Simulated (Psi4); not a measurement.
## Single-point calculation of C2H5AlN2

C2H5AlN2, SMILES C#[C][Al]([NH2])[NH2], computed with HF/aug-cc-pVDZ, RHF (Psi4 1.11).

The geometry comes from this level: PBE0-D4/def2-TZVP.

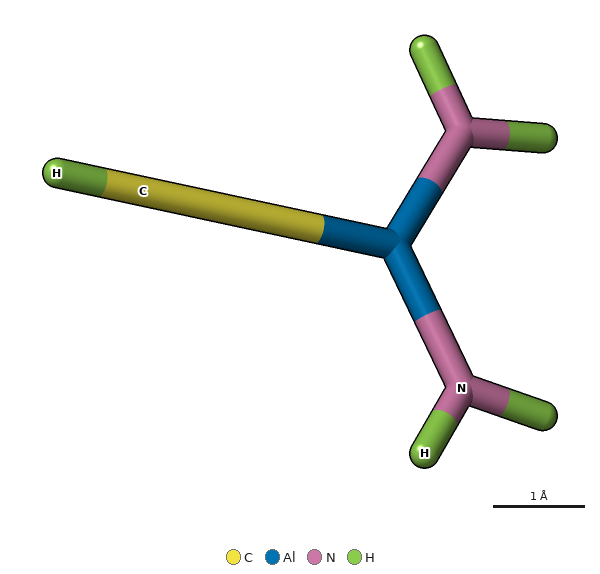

Fig. 1: The structure (stick view, seen at a tilt). Sticks mark near contacts. Bond lengths as drawn: Al–C 1.91 Å, Al–N 1.76 Å, C–C 1.21 Å, C–H 1.07 Å and H–N 1.01 Å.

The input (job.in)
```
memory 1600 MB

molecule {
  0 1
  C     -2.368100     1.221100     0.873300
  C     -1.345900     0.693600     0.497800
  Al     0.265700    -0.138000    -0.094200
  N      0.247600    -1.861100    -0.467000
  N      1.722400     0.842900    -0.249900
  H     -3.269100     1.686000     1.204200
  H      1.027400    -2.410800    -0.785900
  H     -0.574800    -2.435200    -0.383700
  H      1.750000     1.827100    -0.041300
  H      2.627700     0.523400    -0.550300
  symmetry c1
}

set globals {
  basis    aug-cc-pVDZ
  scf_type df
  guess    modhuckel
}

e, wfn = energy("scf", return_wfn=True)
print_variables()
```

Machine: 1 thread of Intel Xeon (Sapphire Rapids), 16 GiB of memory available, shared host.

Run as:
```bash
psi4 job.in job.out -n 1
```

Output
```
Psi4 1.11 release

   => Loading Basis Set <=

    Name: AUG-CC-PVDZ
    Role: ORBITAL
    Keyword: BASIS

         ---------------------------------------------------------
                                   SCF
                              RHF Reference
                        1 Threads,   1525 MiB Core
         ---------------------------------------------------------

  ==> Geometry <==

    Molecular point group: c1
    Full point group: C1

    Geometry (in Angstrom), charge = 0, multiplicity = 1:

       Center              X                  Y                   Z               Mass
    ------------   -----------------  -----------------  -----------------  -----------------
         C           -2.270041620575     1.171363692226     0.833891426632    12.000000000000
         C           -1.247841620575     0.643863692226     0.458391426632    12.000000000000
         AL           0.363758379425    -0.187736307774    -0.133608573368    26.981538530000
         N            0.345658379425    -1.910836307774    -0.506408573368    14.003074004430
         N            1.820458379425     0.793163692226    -0.289308573368    14.003074004430
         H           -3.171041620575     1.636263692226     1.164791426632     1.007825032230
         H            1.125458379425    -2.460536307774    -0.825308573368     1.007825032230
         H           -0.476741620575    -2.484936307774    -0.423108573368     1.007825032230
         H            1.848058379425     1.777363692226    -0.080708573368     1.007825032230
         H            2.725758379425     0.473663692226    -0.589708573368     1.007825032230

  Running in c1 symmetry.

  Rotational constants: A =      0.19986  B =      0.08879  C =      0.06148 [cm^-1]
  Rotational constants: A =   5991.78562  B =   2661.82395  C =   1843.05501 [MHz]
  Nuclear repulsion =  183.107231259528220

  Charge       = 0
  Multiplicity = 1
  Electrons    = 44
  Nalpha       = 22
  Nbeta        = 22

  ==> Algorithm <==

  SCF Algorithm Type is DF.
  DIIS enabled.
  MOM disabled.
  Fractional occupation disabled.
  Guess Type is MODHUCKEL.
  Energy threshold   = 1.00e-06
  Density threshold  = 1.00e-06
  Integral threshold = 1.00e-12

  ==> Primary Basis <==

  Basis Set: AUG-CC-PVDZ
    Blend: AUG-CC-PVDZ
    Number of shells: 72
    Number of basis functions: 164
    Number of Cartesian functions: 174
    Spherical Harmonics?: true
    Max angular momentum: 2

   => Loading Basis Set <=

    Name: (AUG-CC-PVDZ AUX)
    Role: JKFIT
    Keyword: DF_BASIS_SCF

  ==> Integral Setup <==

  DFHelper Memory: AOs need 0.133 GiB; user supplied 1.118 GiB.
  SCF_SUBTYPE=INCORE selected. In-core MEM_DF algorithm will be used.
  Using in-core AOs.

  ==> MemDFJK: Density-Fitted J/K Matrices <==

    J tasked:                   Yes
    K tasked:                   Yes
    wK tasked:                   No
    Memory [MiB]:              1144
    Algorithm:                 Core
    Schwarz Cutoff:           1E-12
    Mask sparsity (%):       1.0187
    Fitting Condition:        1E-10

   => Auxiliary Basis Set <=

  Basis Set: (AUG-CC-PVDZ AUX)
    Blend: AUG-CC-PVDZ-JKFIT
    Number of shells: 212
    Number of basis functions: 632
    Number of Cartesian functions: 729
    Spherical Harmonics?: true
    Max angular momentum: 3

  Minimum eigenvalue in the overlap matrix is 9.1177956589E-06.
  Reciprocal condition number of the overlap matrix is 9.1039551821E-07.
    Using symmetric orthogonalization.

  ==> Pre-Iterations <==

   -------------------------------------------------------
    Irrep   Nso     Nmo     Nalpha   Nbeta   Ndocc  Nsocc
   -------------------------------------------------------
     A        164     164      22      22      22       0
   -------------------------------------------------------
    Total     164     164      22      22      22       0
   -------------------------------------------------------

  ==> Iterations <==

                           Total Energy        Delta E     RMS |[F,P]|

   @DF-RHF iter   1:  -428.22530576224364   -4.28225e+02   1.19508e-02 ADIIS/DIIS
   @DF-RHF iter   2:  -429.42441475930326   -1.19911e+00   2.49873e-03 ADIIS/DIIS
   @DF-RHF iter   3:  -429.50945097122553   -8.50362e-02   1.01749e-03 ADIIS/DIIS
   @DF-RHF iter   4:  -429.52367885253926   -1.42279e-02   1.87122e-04 ADIIS/DIIS
   @DF-RHF iter   5:  -429.52444912376234   -7.70271e-04   9.02724e-05 DIIS
   @DF-RHF iter   6:  -429.52457480165691   -1.25678e-04   1.76827e-05 DIIS
   @DF-RHF iter   7:  -429.52458118193249   -6.38028e-06   8.15576e-06 DIIS
   @DF-RHF iter   8:  -429.52458294752154   -1.76559e-06   2.12305e-06 DIIS
   @DF-RHF iter   9:  -429.52458326298608   -3.15465e-07   8.91589e-07 DIIS
  Energy and wave function converged.

  ==> Post-Iterations <==

    Orbital Energies [Eh]
    ---------------------

    Doubly Occupied:

       1A    -58.466526     2A    -15.529270     3A    -15.529262
       4A    -11.238447     5A    -11.209317     6A     -4.883479
       7A     -3.198619     8A     -3.198011     9A     -3.197911
      10A     -1.113408    11A     -1.102282    12A     -1.011465
      13A     -0.729156    14A     -0.644698    15A     -0.633378
      16A     -0.627293    17A     -0.540801    18A     -0.532073
      19A     -0.418301    20A     -0.393311    21A     -0.388840
      22A     -0.384501

    Virtual:

      23A      0.029520    24A      0.032471    25A      0.038299
      26A      0.039304    27A      0.052012    28A      0.071505
      29A      0.072218    30A      0.088247    31A      0.092704
      32A      0.097694    33A      0.123355    34A      0.137108
      35A      0.138793    36A      0.149588    37A      0.152888
      38A      0.170006    39A      0.183243    40A      0.185076
      41A      0.186651    42A      0.193317    43A      0.203167
      44A      0.204805    45A      0.215209    46A      0.221414
      47A      0.222534    48A      0.225913    49A      0.236054
      50A      0.247640    51A      0.268878    52A      0.273499
      53A      0.288219    54A      0.310580    55A      0.314583
      56A      0.339732    57A      0.345254    58A      0.370996
      59A      0.373303    60A      0.417351    61A      0.423208
      62A      0.445148    63A      0.448448    64A      0.468087
      65A      0.468399    66A      0.472884    67A      0.481413
      68A      0.481540    69A      0.482328    70A      0.486744
      71A      0.500341    72A      0.518759    73A      0.522516
      74A      0.534071    75A      0.534503    76A      0.540066
      77A      0.562091    78A      0.567027    79A      0.589488
      80A      0.613256    81A      0.615921    82A      0.619286
      83A      0.648803    84A      0.669637    85A      0.698615
      86A      0.703029    87A      0.724345    88A      0.727052
      89A      0.744718    90A      0.776621    91A      0.806490
      92A      0.827062    93A      0.828137    94A      0.842825
      95A      0.878029    96A      0.881372    97A      0.887196
      98A      0.908563    99A      0.920133   100A      0.928513
     101A      0.962169   102A      0.968211   103A      0.984670
     104A      1.024313   105A      1.066180   106A      1.093282
     107A      1.112751   108A      1.133085   109A      1.152705
     110A      1.243560   111A      1.295657   112A      1.318073
     113A      1.340237   114A      1.344113   115A      1.382996
     116A      1.390178   117A      1.412509   118A      1.430728
     119A      1.496765   120A      1.624301   121A      1.632854
     122A      1.654397   123A      1.710830   124A      1.737569
     125A      1.742151   126A      1.795962   127A      1.937185
     128A      1.951880   129A      2.002354   130A      2.009984
     131A      2.026127   132A      2.043853   133A      2.050048
     134A      2.074254   135A      2.133032   136A      2.211355
     137A      2.219232   138A      2.277831   139A      2.307856
     140A      2.346689   141A      2.419816   142A      2.431327
     143A      2.481125   144A      2.528674   145A      2.560095
     146A      2.584927   147A      2.588255   148A      2.590574
     149A      2.609824   150A      2.630357   151A      2.695732
     152A      2.706820   153A      2.726225   154A      2.754588
     155A      2.793211   156A      2.803430   157A      2.852900
     158A      3.027570   159A      3.075966   160A      3.327585
     161A      3.356490   162A      3.555205   163A      3.590808
     164A      3.968217

    Final Occupation by Irrep:
              A
    DOCC [    22 ]
    NA   [    22 ]
    NB   [    22 ]

  @DF-RHF Final Energy:  -429.52458326298608

   => Energetics <=

    Nuclear Repulsion Energy =            183.1072312595282199
    One-Electron Energy =                -955.3230474819670235
    Two-Electron Energy =                 342.6912329594526909
    Total Energy =                       -429.5245832629860843

Computation Completed

Properties will be evaluated at   0.000000,   0.000000,   0.000000 [a0]

Properties computed using the SCF density matrix

 Multipole Moments:

 ------------------------------------------------------------------------------------
     Multipole            Electronic (a.u.)      Nuclear  (a.u.)        Total (a.u.)
 ------------------------------------------------------------------------------------

 L = 1.  Multiply by 2.5417464519 to convert [e a0] to [Debye]
 Dipole X            :         -1.3534175            1.5795629            0.2261454
 Dipole Y            :          0.6979530           -0.8146563           -0.1167032
 Dipole Z            :          0.4974046           -0.5806698           -0.0832652
 Magnitude           :                                                    0.2677583

 ------------------------------------------------------------------------------------

	total time  =          2 seconds =       0.03 minutes

  Variable Map:
  ----------------------------------------------------------------------------
  "CURRENT ENERGY"           =>    -429.524583262986
  "CURRENT REFERENCE ENERGY" =>    -429.524583262986
  "DD SOLVATION ENERGY"      =>       0.000000000000
  "HF KINETIC ENERGY"        =>     429.390109738438
  "HF POTENTIAL ENERGY"      =>    -858.914693001425
  "HF TOTAL ENERGY"          =>    -429.524583262986
  "HF VIRIAL RATIO"          =>       2.000313173316
  "NUCLEAR REPULSION ENERGY" =>     183.107231259528
  "ONE-ELECTRON ENERGY"      =>    -955.323047481967
  "PCM POLARIZATION ENERGY"  =>       0.000000000000
  "PE ENERGY"                =>       0.000000000000
  "SCF ITERATION ENERGY"     =>    -429.524583262986
  "SCF ITERATIONS"           =>       9.000000000000
  "SCF TOTAL ENERGY"         =>    -429.524583262986
  "TWO-ELECTRON ENERGY"      =>     342.691232959453

  Array Variable Map:
  ----------------------------------------------------------------------------
  "CURRENT DIPOLE"           =>       0.226145407902 ... -0.083265216895 1 by 3
  "SCF DIPOLE"               =>       0.226145407902 ... -0.083265216895 1 by 3
  "SCF TOTAL ENERGIES"       =>    -428.225305762244 ... -429.524583262986 1 by 9

    Psi4 run time: 0:00:02.03
```

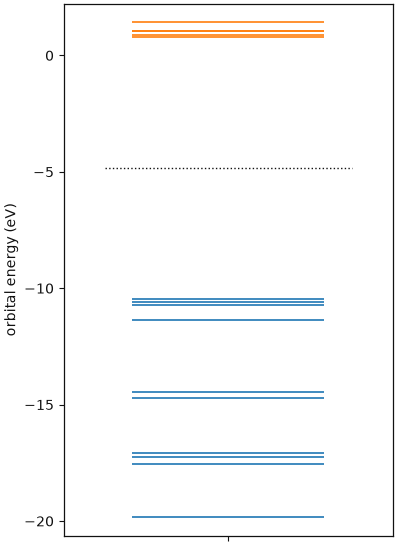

Fig. 2: Orbital energies near the frontier; the dotted line parts filled from empty levels, and levels within 0.02 eV of each other stand side by side. Highest filled −10.46 eV, lowest empty 0.80 eV, 11.26 eV apart.

Key numbers

```tsv
quantity	value
outcome	converged
total energy	−429.524583 hartree
basis functions	164
HOMO	−10.46 eV
LUMO	0.80 eV
dipole moment	0.68 D
wall time	2.9 s
peak memory	0.39 GiB
```
